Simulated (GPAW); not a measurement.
**BiCl3 monolayer: work function by functional and basis**

Wanted: work functions and dipole of BiCl3 monolayer, with the cost of each level. Where a layer proves gapped, the work function hangs on where the smearing puts the Fermi level, and the band edges take its place.

Calculated with GPAW 26.7.0; GPAW, PAW setups; layer in a repeated cell with vacuum, relaxation of atoms and in-plane cell, in the first sound run; inputs show where later runs differ.

### 1. Starting point

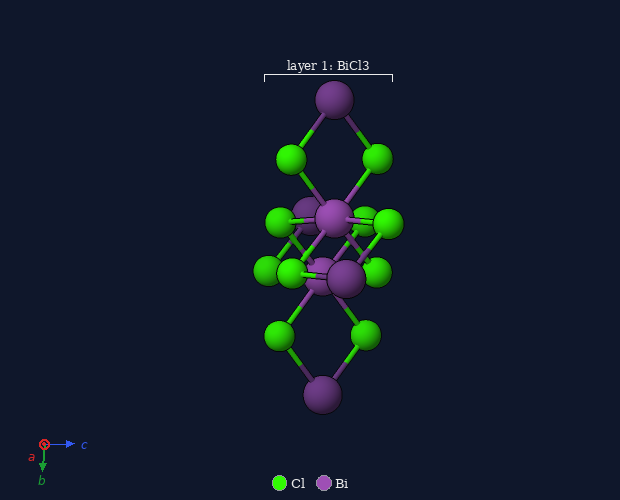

Start, viewed from the side, with the c axis across the page; chlorine green, bismuth purple. Some periodic images of atoms are drawn too.

The cell holds 8 atoms: 6 Cl and 2 Bi. Cell: a = 6.191 Å, b = 6.191 Å, c = 20.823 Å, α = 90.0°, β = 90.0°, γ = 120.0°. Vacuum lies along c.

### 2. Relaxing the atoms

Forces are removed first; all later runs use this geometry.

Input file run.py:

```python
import json
import numpy as np
from ase import Atoms
from ase.filters import FrechetCellFilter
from ase.optimize import BFGS
from gpaw import GPAW, PW

slab = Atoms(
    ['Cl', 'Cl', 'Cl', 'Bi', 'Bi', 'Cl', 'Cl', 'Cl'],
    positions=[
        [3.96224, 0.00000, 9.00000],
        [-1.98112, 3.43140, 9.00000],
        [1.11438, 1.93016, 9.00000],
        [-0.00000, 3.57438, 10.41155],
        [3.09550, 1.78719, 10.41155],
        [2.22876, 0.00000, 11.82310],
        [-1.11438, 1.93016, 11.82310],
        [1.98112, 3.43140, 11.82310]],
    cell=[[6.191, 0.0, 0.0], [-3.0955, 5.36156, 0.0], [0.0, 0.0, 20.8231]],
    pbc=[True, True, True])

slab.calc = GPAW(mode=PW(600), xc='PBE', kpts={'size': (6, 6, 1), 'gamma': True},
                 occupations={'name': 'fermi-dirac', 'width': 0.05}, nbands='160%',
                 convergence={'density': 1e-05}, maxiter=200,
                 symmetry={'tolerance': 1e-3}, txt='slab.txt')
result = {}
# The in-plane cell is free; stress needs a cell that repeats along all three vectors
path = []
opt = BFGS(FrechetCellFilter(slab, mask=[1, 1, 0, 0, 0, 1]), maxstep=0.2)
opt.attach(lambda: path.append((slab.get_potential_energy(), slab.positions.tolist(), slab.get_forces().tolist())))
result['relaxed'] = bool(opt.run(fmax=0.02, steps=45))
result['path'] = path
result['cell'] = slab.cell.tolist()
print('in-plane lattice', slab.cell.cellpar().round(4)[[0, 1, 5]])
energy = slab.get_potential_energy()
fermi = slab.calc.get_fermi_level()
v = slab.calc.get_electrostatic_potential().mean((0, 1)) - fermi
n = slab.calc.get_pseudo_density().mean((0, 1))
L = slab.cell[2, 2]
z = np.arange(len(v)) * L / len(v)
low, high = slab.positions[:, 2].min(), slab.positions[:, 2].max()
below, above = np.interp([low - 6.8, high + 6.8], z, v)
slopes = [np.interp(x, z, np.gradient(v, z)) for x in (low - 6.8, high + 6.8)]
eps = np.array([[slab.calc.get_eigenvalues(k, s) for k in range(len(slab.calc.get_ibz_k_points()))]
                for s in range(slab.calc.get_number_of_spins())]) - fermi
top, bottom = eps[eps < 0].max(), eps[eps > 0].min()
dipole = slab.get_dipole_moment()[2]
print(f'energy {energy:.4f} eV, Fermi level {fermi:.4f} eV, dipole {dipole:.5f} e A')
print(f'potential 6.8 A off the faces, from the Fermi level: lower {below:.4f} eV, upper {above:.4f} eV')
print(f'slope of the potential there: lower {slopes[0]:.5f}, upper {slopes[1]:.5f} eV/A')
print(f'nearest levels on the mesh: {top:.4f} and {bottom:.4f} eV')
print('magnetic moment', round(slab.get_magnetic_moment(), 3))
result.update(energy=energy, fermi=fermi, dipole=dipole, below=below, above=above, slopes=slopes, edges=[top, bottom],
              z=z.tolist(), v=v.tolist(), n=n.tolist(), positions=slab.positions.tolist(),
              forces=slab.get_forces(apply_constraint=False).tolist(), moments=slab.get_magnetic_moments().tolist())
json.dump(result, open('result.json', 'w'))
```

Command:

```bash
OMP_NUM_THREADS=1 OPENBLAS_NUM_THREADS=1 python run.py
```

The program printed:

```text
Step          Energy          fmax
BFGS:    0      -22.258787        4.715194
BFGS:    1      -24.399967        3.575693
BFGS:    2      -27.327366        1.290476
BFGS:    3      -27.591027        0.745543
BFGS:    4      -27.631746        0.537398
BFGS:    5      -27.650156        0.451528
BFGS:    6      -27.705808        0.407445
BFGS:    7      -27.799738        0.515591
BFGS:    8      -27.932479        0.517536
BFGS:    9      -28.061196        0.359458
BFGS:   10      -28.116002        0.143181
BFGS:   11      -28.121077        0.098925
BFGS:   12      -28.122036        0.094849
BFGS:   13      -28.123623        0.089742
BFGS:   14      -28.127386        0.082001
BFGS:   15      -28.135919        0.107650
BFGS:   16      -28.148393        0.092459
BFGS:   17      -28.155428        0.043902
BFGS:   18      -28.157432        0.010249
in-plane lattice [  7.1287   7.1287 120.    ]
energy -28.1574 eV, Fermi level -4.0439 eV, dipole 0.00011 e A
potential 6.8 A off the faces, from the Fermi level: lower 6.3165 eV, upper 6.3165 eV
slope of the potential there: lower -0.00000, upper 0.00000 eV/A
nearest levels on the mesh: -1.4684 and 1.8756 eV
magnetic moment 0.0
```

It took 83 min on 1 thread of Arm Neoverse V1, shared host; peak memory 1.2 GiB.

This step gave:

| Quantity | Value |
| --- | --- |
| dipole along the normal | 1.13e-4 e·Å |
| levels nearest the Fermi level on the mesh | -1.468, 1.876 eV from the Fermi level |

Table of electrostatic potential energy of an electron (without an applied field's), less the Fermi level, planar mean by z:

| z (Å) | electrostatic potential energy of an electron (without an applied field's), less the Fermi level, planar mean (eV) |
| --- | --- |
| 0 | 6.32 |
| 2 | 6.32 |
| 4 | 6.32 |
| 6 | 6.31 |
| 8 | 4.47 |
| 10 | -4.27 |
| 12 | -8.56 |
| 14 | 6.28 |
| 16 | 6.32 |
| 18 | 6.32 |
| 20 | 6.32 |

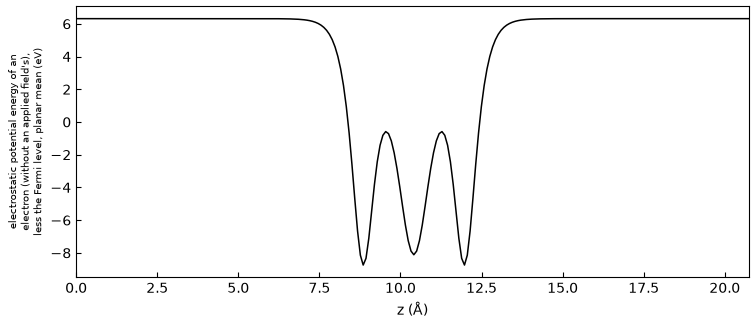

Electrostatic potential energy of an electron (without an applied field's), less the Fermi level, planar mean, plotted against z.

The pseudo valence density, planar mean oscillates, so the rows of the table below give means over windows of 2 Å about each position, cut where the curve ends. Its maxima inside the range that stand out by 2 % of the span (Å: e/Å³): 9.2: 0.347, 10.4: 0.670, 11.6: 0.347. Its minima: 9.7: 0.245, 11.1: 0.245.

Pseudo valence density, planar mean against z; means over each step:

```
z (Å)  pseudo valence density, planar mean (e/Å³)
    4                                      8.1e-7
    6                                      6.2e-4
    8                                       0.150
   10                                       0.395
   12                                       0.263
   14                                     0.00984
   16                                      1.2e-5
```

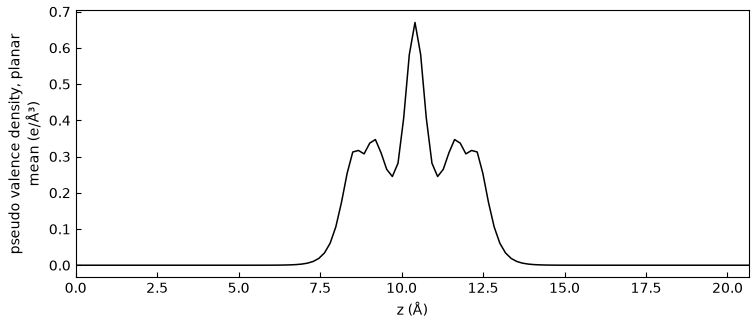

Pseudo valence density, planar mean, plotted against z.

The relaxation lowered the energy of the cell by 5.90 eV (energies extrapolated to zero smearing; the optimiser's log prints free energies). The largest force left on a free atom is 0.0069 eV/Å.

### 3. Plane waves, PBE

With the geometry fixed, the planar mean of the potential gives the vacuum level on each side.

This step: GPAW, PAW setups; slab in vacuum (GPAW 26.7.0).

The cell differs from the one that the last finished run ended in (c 20.823 → 21.137 Å).

Input file run.py:

```python
import json
import numpy as np
from ase import Atoms
from gpaw import GPAW, PW

slab = Atoms(
    ['Cl', 'Cl', 'Cl', 'Bi', 'Bi', 'Cl', 'Cl', 'Cl'],
    positions=[
        [4.50103, 0.00000, 9.00000],
        [-2.25051, 3.89801, 9.00000],
        [1.31384, 2.27563, 9.00000],
        [0.00000, 4.11577, 10.56874],
        [3.56435, 2.05788, 10.56874],
        [2.62768, -0.00000, 12.13748],
        [-1.31384, 2.27563, 12.13748],
        [2.25051, 3.89801, 12.13748]],
    cell=[[7.12871, 0.0, 0.0], [-3.56435, 6.17364, 0.0], [0.0, 0.0, 21.1375]],
    pbc=[True, True, False])

slab.calc = GPAW(mode=PW(400), xc='PBE', kpts={'size': (6, 6, 1), 'gamma': True},
                 occupations={'name': 'fermi-dirac', 'width': 0.05}, nbands='160%',
                 convergence={'density': 1e-05}, maxiter=200,
                 poissonsolver={'dipolelayer': 'xy'},
                 symmetry={'tolerance': 1e-3}, txt='slab.txt')
result = {}
energy = slab.get_potential_energy()
fermi = slab.calc.get_fermi_level()
v = slab.calc.get_electrostatic_potential().mean((0, 1)) - fermi
n = slab.calc.get_pseudo_density().mean((0, 1))
L = slab.cell[2, 2]
z = np.arange(len(v)) * L / len(v)
low, high = slab.positions[:, 2].min(), slab.positions[:, 2].max()
below, above = np.interp([low - 6.8, high + 6.8], z, v)
slopes = [np.interp(x, z, np.gradient(v, z)) for x in (low - 6.8, high + 6.8)]
eps = np.array([[slab.calc.get_eigenvalues(k, s) for k in range(len(slab.calc.get_ibz_k_points()))]
                for s in range(slab.calc.get_number_of_spins())]) - fermi
top, bottom = eps[eps < 0].max(), eps[eps > 0].min()
dipole = slab.get_dipole_moment()[2]
print(f'energy {energy:.4f} eV, Fermi level {fermi:.4f} eV, dipole {dipole:.5f} e A')
print(f'potential 6.8 A off the faces, from the Fermi level: lower {below:.4f} eV, upper {above:.4f} eV')
print(f'slope of the potential there: lower {slopes[0]:.5f}, upper {slopes[1]:.5f} eV/A')
print(f'nearest levels on the mesh: {top:.4f} and {bottom:.4f} eV')
print('magnetic moment', round(slab.get_magnetic_moment(), 3))
result.update(energy=energy, fermi=fermi, dipole=dipole, below=below, above=above, slopes=slopes, edges=[top, bottom],
              z=z.tolist(), v=v.tolist(), n=n.tolist(), positions=slab.positions.tolist(),
              forces=slab.get_forces(apply_constraint=False).tolist(), moments=slab.get_magnetic_moments().tolist())
json.dump(result, open('result.json', 'w'))
```

The program printed:

```text
energy -27.8976 eV, Fermi level -3.2237 eV, dipole -0.00042 e A
potential 6.8 A off the faces, from the Fermi level: lower 5.4616 eV, upper 5.4641 eV
slope of the potential there: lower -0.00001, upper 0.00001 eV/A
nearest levels on the mesh: -2.3245 and 1.0227 eV
magnetic moment 0.0
```

The job ended after 3.2 min (1 thread; peak memory 0.49 GiB).

This step gave:

| Item | Value |
| --- | --- |
| dipole along the normal | -4.22e-4 e·Å |
| levels nearest the Fermi level on the mesh | -2.324, 1.023 eV from the Fermi level |
| upper work function | 5.464 eV |
| lower work function | 5.462 eV |
| upper ionisation energy | 7.789 eV |

The electrostatic potential energy of an electron (without an applied field's), less the Fermi level, planar mean by z:

```
z (Å)  electrostatic potential energy of an electron (without an applied field's), less the Fermi level, planar mean (eV)
    0                                                                                                                5.46
    2                                                                                                                5.46
    4                                                                                                                5.46
    6                                                                                                                5.46
    8                                                                                                                4.37
   10                                                                                                               -3.17
   12                                                                                                               -8.54
   14                                                                                                                5.40
   16                                                                                                                5.46
   18                                                                                                                5.46
   20                                                                                                                5.46
```

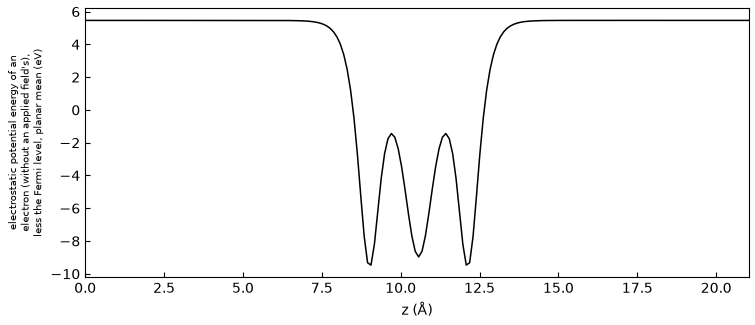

Electrostatic potential energy of an electron (without an applied field's), less the Fermi level, planar mean against z.

The pseudo valence density, planar mean oscillates, so the rows of the table below give means over windows of 1 Å about each position, cut where the curve ends. Its maxima inside the range that stand out by 2 % of the span (Å: e/Å³): 9.3: 0.349, 10.6: 0.670, 11.9: 0.349. Its minima: 9.9: 0.248, 11.2: 0.248.

Pseudo valence density, planar mean against z; means over each step:

```csv
z (Å),"pseudo valence density, planar mean (e/Å³)"
5,5.1e-6
6,1.3e-4
7,0.00387
8,0.0964
9,0.315
10,0.361
11,0.404
12,0.318
13,0.130
14,0.00635
15,2.1e-4
16,7.7e-6
```

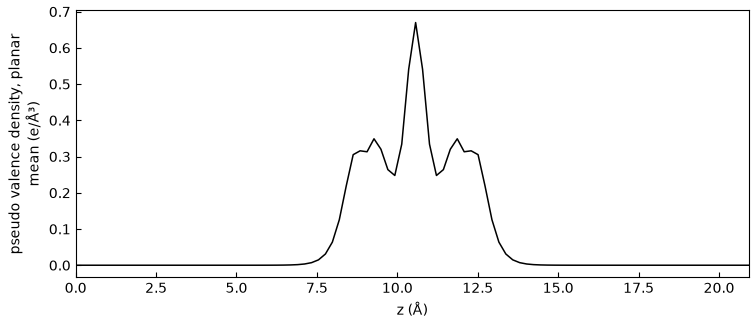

Pseudo valence density, planar mean against z.

The layer is gapped, so the Fermi level lies somewhere inside the gap, set by smearing and numerics, and these work functions are no property of the material; the band edges below the vacuum level are. The potential is flat to 9.5e-6 eV/Å where it is read, so the vacuum is wide enough.

### 4. Self-consistent run: xc = "vdW-DF2"

The same geometry under vdW-DF2, to see how far the functional moves the levels against the vacuum (the van der Waals functionals take revPBE setups).

run.py: that of step 3 with these lines changed.

```diff
@@ -19,3 +19,3 @@
 
-slab.calc = GPAW(mode=PW(400), xc='PBE', kpts={'size': (6, 6, 1), 'gamma': True},
+slab.calc = GPAW(mode=PW(400), xc='vdW-DF2', kpts={'size': (6, 6, 1), 'gamma': True},
                  occupations={'name': 'fermi-dirac', 'width': 0.05}, nbands='160%',
```

The program printed:

```text
energy -545.5899 eV, Fermi level -3.5880 eV, dipole -0.00042 e A
potential 6.8 A off the faces, from the Fermi level: lower 5.8845 eV, upper 5.8870 eV
slope of the potential there: lower -0.00001, upper 0.00001 eV/A
nearest levels on the mesh: -2.2988 and 1.0554 eV
magnetic moment 0.0
```

It took 3.8 min on 1 thread; peak memory 1.1 GiB.

This step gave:

```yaml
dipole_along_the_normal: -4.20e-4 e·Å
levels_nearest_the_fermi_level_on_the_mesh: -2.299, 1.055 eV from the Fermi level
upper_work_function: 5.887 eV
lower_work_function: 5.885 eV
upper_ionisation_energy: 8.186 eV
```

The electrostatic potential energy of an electron (without an applied field's), less the Fermi level, planar mean by z:

```
z (Å)  electrostatic potential energy of an electron (without an applied field's), less the Fermi level, planar mean (eV)
    0                                                                                                                5.89
    2                                                                                                                5.88
    4                                                                                                                5.88
    6                                                                                                                5.88
    8                                                                                                                4.73
   10                                                                                                               -3.10
   12                                                                                                               -8.31
   14                                                                                                                5.82
   16                                                                                                                5.89
   18                                                                                                                5.89
   20                                                                                                                5.89
```

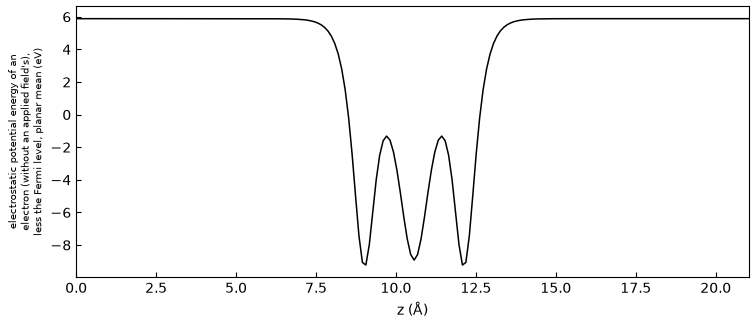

Electrostatic potential energy of an electron (without an applied field's), less the Fermi level, planar mean against z.

The pseudo valence density, planar mean oscillates, so the rows of the table below give means over windows of 1 Å about each position, cut where the curve ends. Its maxima inside the range that stand out by 2 % of the span (Å: e/Å³): 9.3: 0.350, 10.6: 0.670, 11.9: 0.350. Its minima: 9.9: 0.246, 11.2: 0.246.

Table of pseudo valence density, planar mean by z; means over each step:

```
z (Å)  pseudo valence density, planar mean (e/Å³)
    5                                      8.1e-6
    6                                      1.6e-4
    7                                     0.00417
    8                                      0.0965
    9                                       0.315
   10                                       0.360
   11                                       0.403
   12                                       0.319
   13                                       0.130
   14                                     0.00673
   15                                      2.5e-4
   16                                      1.2e-5
```

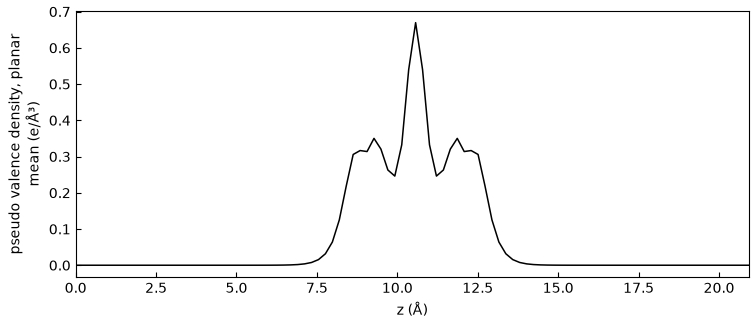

Pseudo valence density, planar mean, plotted against z.

Force by atom:

```
atom  x (eV/Å)  y (eV/Å)  z (eV/Å)   size
 Cl1     0.302     0.000    -0.424  0.520
 Cl2    -0.151     0.261    -0.424  0.520
 Cl3    -0.151    -0.261    -0.424  0.520
 Bi4     0.000     0.000     0.000  0.000
 Bi5     0.000     0.000     0.000  0.000
 Cl6    -0.302     0.000     0.424  0.520
 Cl7     0.151    -0.261     0.424  0.520
 Cl8     0.151     0.261     0.424  0.520
```

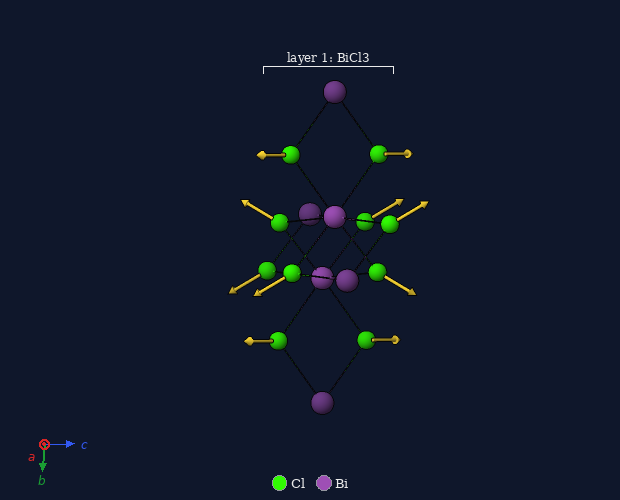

Force as arrows, the longest 0.520 eV/Å. Some periodic images of atoms are drawn too.

The highest filled level lies 2.30 eV under the Fermi level, so the ionisation energy from the upper face is 5.887 + 2.30 = 8.186 eV, against 7.789 eV in the base run.

### 5. Self-consistent run: xc = "revPBE"

The same geometry under revPBE, to see how far the functional moves the levels against the vacuum.

run.py: that of step 4 with these lines changed.

```diff
@@ -19,3 +19,3 @@
 
-slab.calc = GPAW(mode=PW(400), xc='vdW-DF2', kpts={'size': (6, 6, 1), 'gamma': True},
+slab.calc = GPAW(mode=PW(400), xc='revPBE', kpts={'size': (6, 6, 1), 'gamma': True},
                  occupations={'name': 'fermi-dirac', 'width': 0.05}, nbands='160%',
```

The program printed:

```text
energy -26.3335 eV, Fermi level -3.0782 eV, dipole -0.00042 e A
potential 6.8 A off the faces, from the Fermi level: lower 5.3170 eV, upper 5.3195 eV
slope of the potential there: lower -0.00001, upper 0.00001 eV/A
nearest levels on the mesh: -2.3883 and 1.0283 eV
magnetic moment 0.0
```

Run time: 3.2 min. Hardware: 1 thread; peak memory 0.49 GiB.

This step gave:

| Property | Result |
| --- | --- |
| dipole along the normal | -4.22e-4 e·Å |
| levels nearest the Fermi level on the mesh | -2.388, 1.028 eV from the Fermi level |
| upper work function | 5.319 eV |
| lower work function | 5.317 eV |
| upper ionisation energy | 7.708 eV |

The highest filled level lies 2.39 eV under the Fermi level, so the ionisation energy from the upper face is 5.319 + 2.39 = 7.708 eV, against 7.789 eV in the base run.

(Part 1 of 2 ends here.)

[Logs are printed without paths, hosts, clocks, repeated set-up lines and the standing remarks that a program may print on its own settings, such as how far it seeks lower states.]

[Hosts, paths, dates, database ids (printed as entryN), source tags and the programs' standing remarks are cut or masked in the printed files.]
